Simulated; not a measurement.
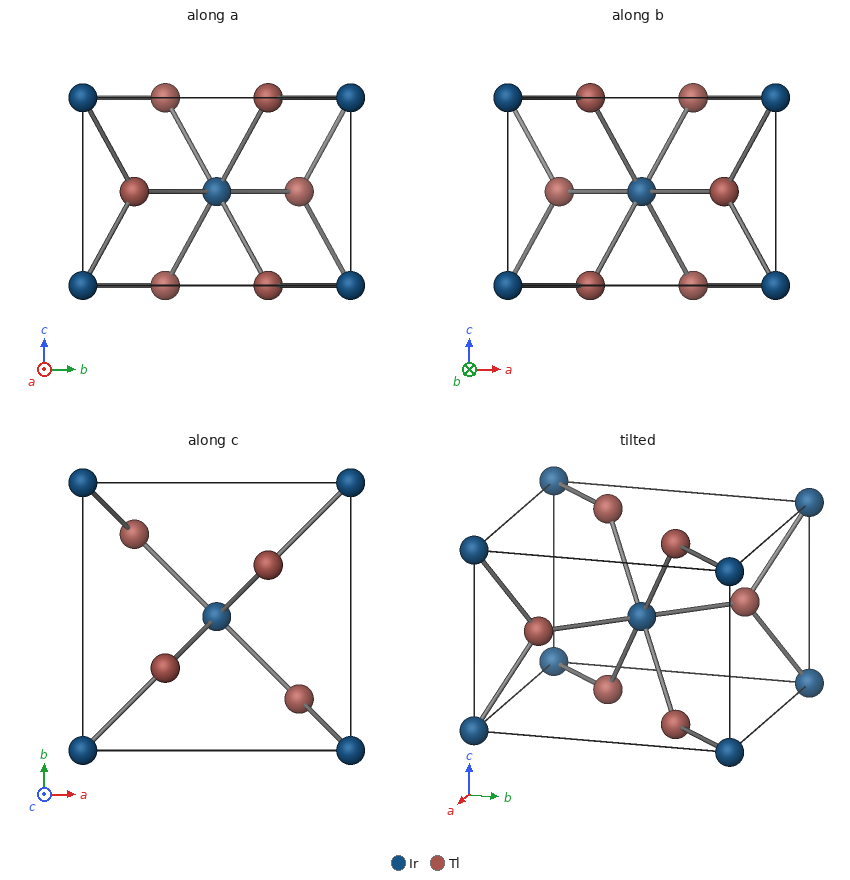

The image is a ball-and-stick drawing of a crystal, viewed along the a axis, along the b axis, along the c axis and slightly off an axis. The conventional unit cell is outlined; an atom on or near a face, edge or corner is repeated at each equivalent position.

Lattice parameters: a = 6.0635 Å, b = 6.0635 Å, c = 4.2512 Å, α = 90.000°, β = 90.000°, γ = 90.000°.

Give the atomic positions as a CIF with its space group and independent sites, with free fractional coordinates to two decimals.

Answer.
```cif
data_structure
_symmetry_space_group_name_H-M 'P 42/m n m'
_symmetry_Int_Tables_number 136
_cell_length_a 6.0635
_cell_length_b 6.0635
_cell_length_c 4.2512
_cell_angle_alpha 90.000
_cell_angle_beta 90.000
_cell_angle_gamma 90.000
_cell_volume 156.30
loop_
_atom_site_label
_atom_site_type_symbol
_atom_site_symmetry_multiplicity
_atom_site_Wyckoff_symbol
_atom_site_fract_x
_atom_site_fract_y
_atom_site_fract_z
_atom_site_occupancy
Ir1 Ir 2 a 0.00 0.00 0.00 1
Tl1 Tl 4 f 0.31 0.31 0.00 1
```

Shown is a generated cell, made by putting these elements into a known structure type (the compound may or may not exist in this form), as it stood before any relaxation. It was run through an electronic-structure code as a DFT input.

At this level of theory the cell isn't at rest (compressed, at 9 GPa), so its distances can differ from those at equilibrium, the more so the softer the solid.

Timing: the run behind this (6 atoms in its input) took 1.9 min of wall time on one thread (processor not recorded). The program was a development build.
